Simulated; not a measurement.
# The band structure of black phosphorene monolayer

Black phosphorene monolayer, with a = 4.441 Å and b = 3.296 Å in the plane. These bands were taken from a PBE calculation by the program (a plane-wave cutoff of 420 eV and 10 × 14 × 1 k-points). Zero is the top of the valence band.

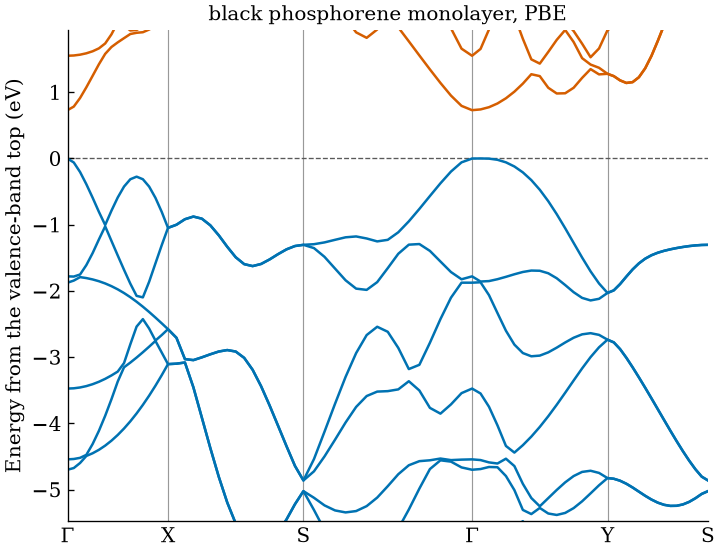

## Exercises

1. Where on the path is the highest filled state?
2. Where does the lowest empty state lie?
3. Is the gap on this path direct, and how large is it?

## Answers

1. Between Γ and Y (about 6 % of the way from Γ).
2. At Γ.
3. It is indirect, but only by 1 meV: 0.73 eV.

PBE as a rule gives too small a gap, so the measured one is probably larger.

Cost of the run (SCF, bands and DOS, PBE-D3(BJ), P, 4 atoms, k-mesh 10×14×1, cutoff 420 eV): 17 s of wall time on 2 threads of Arm Neoverse V2, shared host.
